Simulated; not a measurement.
# Relaxation around Si on the B site in BAs

Si on the B site in BAs, a crystal with space group F4̄3m: neutral, in a supercell of 54 atoms whose total spin moment was set to 1 μB. The atoms were relaxed with r²SCAN.

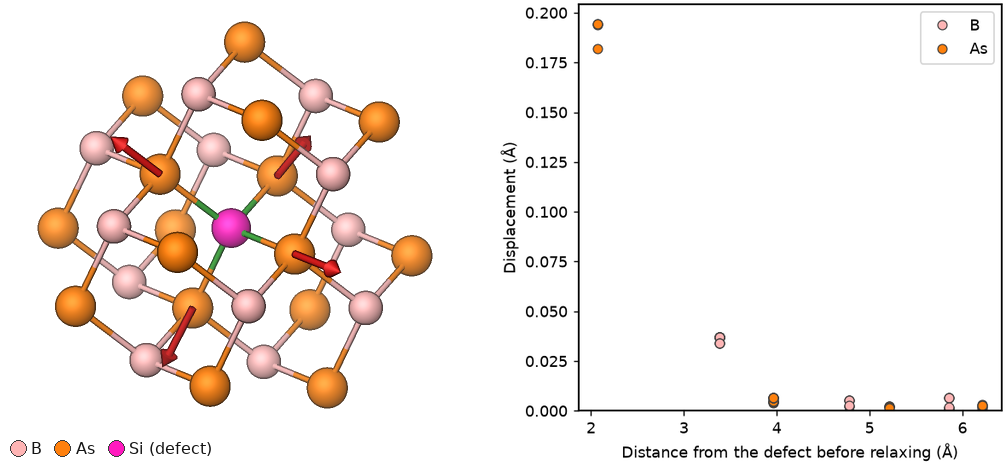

Left: the surroundings of the defect before relaxing, with arrows 8 times as long as the displacements. Right: how far each other atom moves.

The nearest neighbours of the Si atom are four As. Their distance from it grows from 2.07 to 2.26 Å on average. The largest displacement of another atom is 0.19 Å; beyond 5.1 Å, half the shortest distance between a defect and its periodic image, no atom moves by more than 0.01 Å.

Run time: 13 min on 4 threads of Arm Neoverse V1, shared host (relaxation of atoms, r2SCAN, spin-polarised, SiB26As27, 54 atoms, k-mesh 2×2×2, cutoff 500 eV).
